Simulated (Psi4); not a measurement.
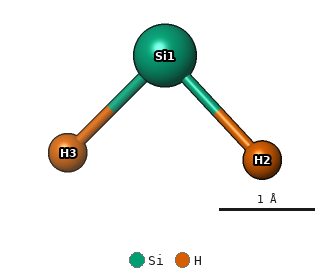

Fig. 1: The input geometry (ball-and-stick view, seen at a tilt; atoms are numbered from 1 in the order of the input). Bond lengths as drawn: H–Si 1.53 Å.

**Excited-state calculation, with input and output: SiH₂ (part 1 of 2)**

The run: excited-state calculation of SiH₂, SMILES [SiH2]. Method and program: EOM-CCSD/def2-TZVP, RHF (Psi4 1.11).

The geometry comes from this level: PBE0-D4/def2-TZVP.

Input file (job.in)
```
memory 1600 MB

molecule m {
  0 1
  Si    -0.92823347     0.88552566    -0.40364550
  H      1.58793686     1.09339554     0.98738190
  H     -0.65970339    -1.97892120    -0.58373640
  units bohr
  symmetry c1
}

set {
  reference rhf
  puream true
  scf_type pk
  num_frozen_docc 5
  roots_per_irrep [2]
}

energy("eom-ccsd/def2-TZVP")
print_variables()
```

Hardware: 1 thread of AMD EPYC 7571, 16 GiB of memory available, shared host.

Launched with:
```bash
psi4 -n 1 job.in job.out
```

What the program printed
```
Psi4 1.11 release

   => Loading Basis Set <=

    Name: DEF2-TZVP
    Role: ORBITAL
    Keyword: BASIS

         ---------------------------------------------------------
                                   SCF
                              RHF Reference
                        1 Threads,   1525 MiB Core
         ---------------------------------------------------------

  ==> Geometry <==

    Molecular point group: c1
    Full point group: Cs

    Geometry (in Bohr), charge = 0, multiplicity = 1:

       Center              X                  Y                   Z               Mass
    ------------   -----------------  -----------------  -----------------  -----------------
         SI          -0.101645955390     0.089712837098    -0.000000000000    27.976926534650
         H            2.773356345682     0.298619545863     0.000000000000     1.007825032230
         H            0.048305486021    -2.789021522844    -0.000000000000     1.007825032230

  Running in c1 symmetry.

  Rotational constants: A =      7.86762  B =      7.04414  C =      3.71657 [cm^-1]
  Rotational constants: A = 235865.19166  B = 211177.93881  C = 111419.95395 [MHz]
  Nuclear repulsion =    9.956246047361175

  Charge       = 0
  Multiplicity = 1
  Electrons    = 16
  Nalpha       = 8
  Nbeta        = 8

  ==> Algorithm <==

  SCF Algorithm Type is PK.
  DIIS enabled.
  MOM disabled.
  Fractional occupation disabled.
  Guess Type is SAD.
  Energy threshold   = 1.00e-08
  Density threshold  = 1.00e-08
  Integral threshold = 1.00e-12

  ==> Primary Basis <==

  Basis Set: DEF2-TZVP
    Blend: DEF2-TZVP
    Number of shells: 21
    Number of basis functions: 49
    Number of Cartesian functions: 54
    Spherical Harmonics?: true
    Max angular momentum: 3

  ==> Integral Setup <==

  Using in-core PK algorithm.
   Calculation information:
      Number of atoms:                   3
      Number of AO shells:              21
      Number of primitives:             39
      Number of atomic orbitals:        54
      Number of basis functions:        49

      Integral cutoff                 1.00e-12
      Number of threads:                 1

  Performing in-core PK
  Using 1501850 doubles for integral storage.
  We computed 26796 shell quartets total.
  Whereas there are 26796 unique shell quartets.

  ==> DiskJK: Disk-Based J/K Matrices <==

    J tasked:                  Yes
    K tasked:                  Yes
    wK tasked:                  No
    Memory [MiB]:             1144
    Schwarz Cutoff:          1E-12

  Minimum eigenvalue in the overlap matrix is 1.2824573348E-02.
  Reciprocal condition number of the overlap matrix is 2.9233766809E-03.
    Using symmetric orthogonalization.

  ==> Pre-Iterations <==

  SCF Guess: Superposition of Atomic Densities via on-the-fly atomic UHF (no occupation information).

   -------------------------
    Irrep   Nso     Nmo
   -------------------------
     A         49      49
   -------------------------
    Total      49      49
   -------------------------

  ==> Iterations <==

                        Total Energy        Delta E     RMS |[F,P]|

   @RHF iter SAD:  -289.44610806214394   -2.89446e+02   0.00000e+00
   @RHF iter   1:  -290.01604484446904   -5.69937e-01   2.97726e-03 DIIS/ADIIS
   @RHF iter   2:  -290.02470445084975   -8.65961e-03   7.88804e-04 DIIS/ADIIS
   @RHF iter   3:  -290.02557449481185   -8.70044e-04   2.18498e-04 DIIS/ADIIS
   @RHF iter   4:  -290.02580219441086   -2.27700e-04   3.79321e-05 DIIS
   @RHF iter   5:  -290.02580939954805   -7.20514e-06   4.98091e-06 DIIS
   @RHF iter   6:  -290.02580950277945   -1.03231e-07   9.74780e-07 DIIS
   @RHF iter   7:  -290.02580950647871   -3.69926e-09   1.27723e-07 DIIS
   @RHF iter   8:  -290.02580950655442   -7.57154e-11   2.37692e-08 DIIS
   @RHF iter   9:  -290.02580950655721   -2.78533e-12   3.71864e-09 DIIS
  Energy and wave function converged.

  ==> Post-Iterations <==

    Orbital Energies [Eh]
    ---------------------

    Doubly Occupied:

       1A    -68.798295     2A     -6.145308     3A     -4.248096
       4A     -4.246757     5A     -4.246166     6A     -0.672782
       7A     -0.455946     8A     -0.339530

    Virtual:

       9A      0.005375    10A      0.132444    11A      0.171577
      12A      0.268917    13A      0.284800    14A      0.317058
      15A      0.332860    16A      0.343844    17A      0.348535
      18A      0.351191    19A      0.433810    20A      0.529612
      21A      0.623772    22A      0.678480    23A      1.145008
      24A      1.157146    25A      1.168503    26A      1.179215
      27A      1.191162    28A      1.194475    29A      1.210641
      30A      1.212699    31A      1.219928    32A      1.243820
      33A      1.352469    34A      1.370500    35A      1.453670
      36A      1.536713    37A      1.609549    38A      1.998911
      39A      2.114798    40A      2.159720    41A      2.285180
      42A      2.503206    43A      2.636666    44A      2.954961
      45A      2.999264    46A      6.571108    47A      6.665373
      48A      6.669084    49A     10.336451

    Final Occupation by Irrep:
              A
    DOCC [     8 ]
    NA   [     8 ]
    NB   [     8 ]

  @RHF Final Energy:  -290.02580950655721

   => Energetics <=

    Nuclear Repulsion Energy =              9.9562460473611747
    One-Electron Energy =                -421.6583490868231365
    Two-Electron Energy =                 121.6762935329047224
    Total Energy =                       -290.0258095065572661

Computation Completed

Properties will be evaluated at   0.000000,   0.000000,   0.000000 [a0]

Properties computed using the SCF density matrix

 Multipole Moments:

 ------------------------------------------------------------------------------------
     Multipole            Electronic (a.u.)      Nuclear  (a.u.)        Total (a.u.)
 ------------------------------------------------------------------------------------

 L = 1.  Multiply by 2.5417464519 to convert [e a0] to [Debye]
 Dipole X            :         -1.3443541            1.3986185            0.0542643
 Dipole Y            :          1.1865602           -1.2344223           -0.0478620
 Dipole Z            :          0.0000000            0.0000000            0.0000000
 Magnitude           :                                                    0.0723560

 ------------------------------------------------------------------------------------

	total time  =          1 seconds =       0.02 minutes
 MINTS: Wrapper to libmints.

   Calculation information:
      Number of threads:                 1
      Number of atoms:                   3
      Number of AO shells:              21
      Number of SO shells:              21
      Number of primitives:             39
      Number of atomic orbitals:        54
      Number of basis functions:        49

      Number of irreps:                  1
      Integral cutoff                 1.00e-12
      Number of functions per irrep: [  49 ]

 OEINTS: Overlap, kinetic, potential, dipole, and quadrupole integrals
         stored in file 35.

      Computing two-electron integrals...done
      Computed 291722 non-zero two-electron integrals.
        Stored in file 33.

	Wfn Parameters:
	--------------------
	Wavefunction         = CCSD
	Number of irreps     = 1
	Number of MOs        = 49
	Number of active MOs = 44
	AO-Basis             = NONE
	Semicanonical        = false
	Reference            = RHF
	Print Level          = 1

	IRREP	# MOs	# FZDC	# DOCC	# SOCC	# VIRT	# FZVR
	-----	-----	------	------	------	------	------
	 A	   49	    5	    3	    0	    41	    0
	Transforming integrals...
	IWL integrals will be deleted.
	(OO|OO)...
	Presorting SO-basis two-electron integrals.
	Sorting File: SO Ints (nn|nn) nbuckets = 1
	Constructing frozen core operators
	Starting first half-transformation.
	Sorting half-transformed integrals.
	First half integral transformation complete.
	Starting second half-transformation.
	Two-electron integral transformation complete.
	(OO|OV)...
	Starting second half-transformation.
	Two-electron integral transformation complete.
	(OO|VV)...
	Starting second half-transformation.
	Two-electron integral transformation complete.
	(OV|OO)...
	Starting first half-transformation.
	Sorting half-transformed integrals.
	First half integral transformation complete.
	Starting second half-transformation.
	Two-electron integral transformation complete.
	(OV|OV)...
	Starting second half-transformation.
	Two-electron integral transformation complete.
	(OV|VV)...
	Starting second half-transformation.
	Two-electron integral transformation complete.
	(VV|OO)...
	Starting first half-transformation.
	Sorting half-transformed integrals.
	First half integral transformation complete.
	Starting second half-transformation.
	Two-electron integral transformation complete.
	(VV|OV)...
	Starting second half-transformation.
	Two-electron integral transformation complete.
	(VV|VV)...
	Starting second half-transformation.
	Two-electron integral transformation complete.
	Frozen core energy     =   -292.10797347556030

	Size of irrep 0 of <ab|cd> integrals:      2.826 (MW) /     22.606 (MB)
	Total:                                     2.826 (MW) /     22.606 (MB)

	Size of irrep 0 of <ia|bc> integrals:      0.207 (MW) /      1.654 (MB)
	Total:                                     0.207 (MW) /      1.654 (MB)

	Size of irrep 0 of tijab amplitudes:       0.015 (MW) /      0.121 (MB)
	Total:                                     0.015 (MW) /      0.121 (MB)

	Nuclear Rep. energy          =      9.95624604736117
	SCF energy                   =   -290.02580950655721
	One-electron energy          =    -12.81164652257155
	Two-electron energy          =      4.93756444421325
	Reference energy             =   -290.02580950655744

	total time  =          1 seconds =       0.02 minutes
            **************************
            *                        *
            *        CCENERGY        *
            *                        *
            **************************

    Nuclear Rep. energy (wfn)     =    9.956246047361175
    SCF energy          (wfn)     = -290.025809506557209
    Reference energy    (file100) = -290.025809506557437

    Input parameters:
    -----------------
    Wave function   =     CCSD
    Reference wfn   =     RHF
    Brueckner       =     No
    Memory (Mbytes) =     1600.0
    Maxiter         =     50
    R_Convergence   =     1.0e-07
    E_Convergence   =     1.0e-06
    Restart         =     Yes
    DIIS            =     Yes
    AO Basis        =     NONE
    ABCD            =     NEW
    Cache Level     =     2
    Cache Type      =     LOW
    Print Level     =     1
    Num. of threads =     1
    # Amps to Print =     10
    Print MP2 Amps? =     No
    Analyze T2 Amps =     No
    Print Pair Ener =     No
    Local CC        =     No
    SCS-MP2         =     False
    SCSN-MP2        =     False
    SCS-CCSD        =     False

MP2 correlation energy -0.1022952169218855
                Solving CC Amplitude Equations
                ------------------------------
  Iter             Energy              RMS        T1Diag      D1Diag    New D1Diag    D2Diag
  ----     ---------------------    ---------   ----------  ----------  ----------   --------
     0        -0.102295216921885    0.000e+00    0.000000    0.000000    0.000000    0.147889
     1        -0.121672396444916    6.061e-02    0.007259    0.012444    0.012444    0.188351
     2        -0.130249246538922    2.627e-02    0.012094    0.021137    0.021137    0.216512
     3        -0.130690312194439    8.376e-03    0.013932    0.024589    0.024589    0.225498
     4        -0.130780734172896    2.979e-03    0.014384    0.025695    0.025695    0.228547
     5        -0.130769543201855    1.092e-03    0.014440    0.025944    0.025944    0.229165
     6        -0.130768612767177    3.424e-04    0.014402    0.025931    0.025931    0.229261
     7        -0.130774144354920    9.743e-05    0.014389    0.025914    0.025914    0.229323
     8        -0.130771714597947    2.817e-05    0.014383    0.025900    0.025900    0.229321
     9        -0.130771737975419    8.839e-06    0.014381    0.025895    0.025895    0.229323
    10        -0.130771754030980    2.782e-06    0.014380    0.025894    0.025894    0.229323
    11        -0.130771770922373    6.168e-07    0.014380    0.025894    0.025894    0.229323
    12        -0.130771749706957    1.777e-07    0.014380    0.025894    0.025894    0.229323
    13        -0.130771749078115    3.463e-08    0.014380    0.025894    0.025894    0.229323

    Iterations converged.

    Largest TIA Amplitudes:
              1   1         0.0180409608
              0   2         0.0151028336
              2   2         0.0131914289
              2   3        -0.0100353744
              2   7        -0.0099685956
              1   4         0.0074414176
              1  10         0.0072036677
              0  11         0.0070158899
              0   6        -0.0068836932
              2  11         0.0057398574

    Largest TIjAb Amplitudes:
      2   2   0   0        -0.0993276091
      2   2   1   1        -0.0601389448
      2   2   0   9        -0.0499525668
      2   2   9   0        -0.0499525668
      2   2   7   7        -0.0443144033
      0   0   0   0        -0.0399154359
      2   2   9   9        -0.0373050625
      2   2   1  10        -0.0370081297
      2   2  10   1        -0.0370081297
      0   2   0   0        -0.0369081397

    SCF energy       (wfn)                    = -290.025809506557209
    Reference energy (file100)                = -290.025809506557437

    Opposite-spin MP2 correlation energy      =   -0.091404091472076
    Same-spin MP2 correlation energy          =   -0.010891125449809
    Singles MP2 correlation energy            =   -0.000000000000000
    MP2 correlation energy                    =   -0.102295216921885
      * MP2 total energy                      = -290.128104723479339
```

Run time: the Psi4 run behind this (3 atoms in its input) took 7.8 s (wall time) on one thread of AMD EPYC 7571. The machine was shared, so the time is rough.
